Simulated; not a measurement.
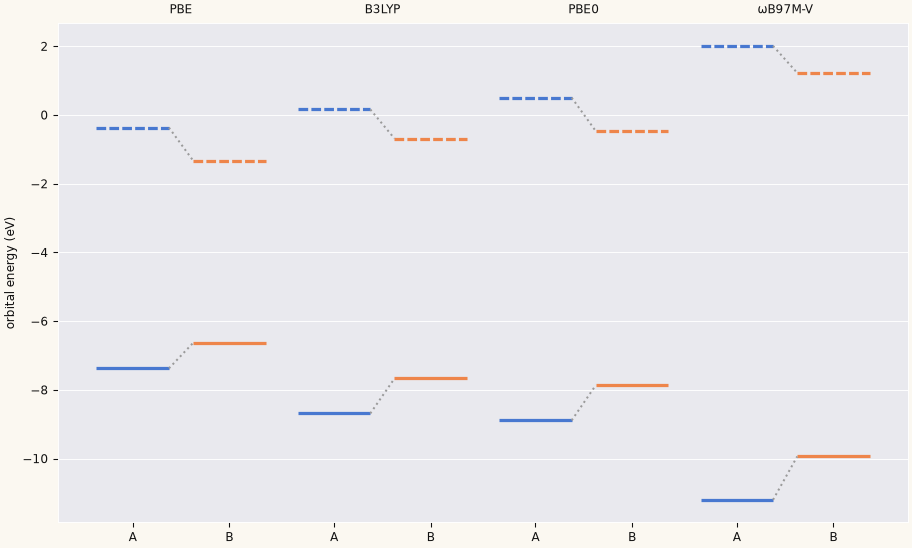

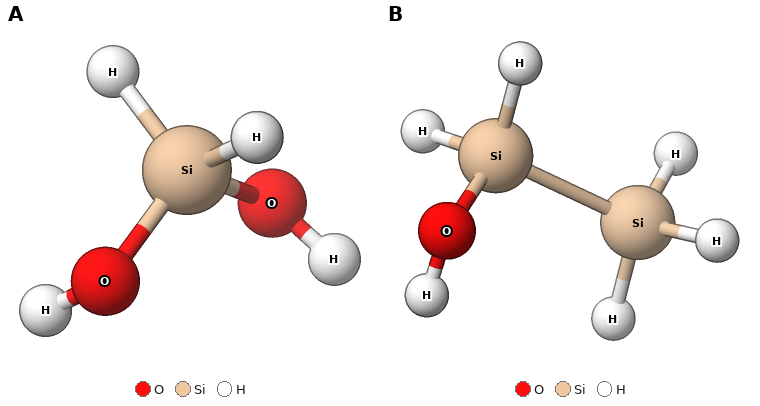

One change: A, SiH₄O₂ (SMILES O[SiH2]O), becomes B, Si₂H₆O (SMILES O[SiH2][SiH3]). OH on Si is replaced by SiH₃. HOMO (solid) and LUMO (dashed) computed in def2-TZVPP at PBE0-D4/def2-TZVP geometries, both minima by their frequencies, gas phase. Empty levels above zero depend strongly on the basis.

What does the change do to HOMO and LUMO?

PBE: the HOMO rises by 0.74 eV, the LUMO falls by 0.96 eV, and the separation goes from 7.01 to 5.30 eV. B3LYP: the HOMO rises by 1.02 eV, the LUMO falls by 0.85 eV, and the separation goes from 8.85 to 6.98 eV. PBE0: the HOMO rises by 1.03 eV, the LUMO falls by 0.98 eV, and the separation goes from 9.39 to 7.39 eV. ωB97M-V: the HOMO rises by 1.26 eV, the LUMO falls by 0.78 eV, and the separation goes from 13.21 to 11.16 eV.

Do the functionals agree on the effect?

They agree on the direction for both levels; the HOMO shift lies between 0.74 and 1.26 eV and the LUMO shift between −0.98 and −0.78 eV, while the separations themselves differ by up to 6.2 eV between functionals.
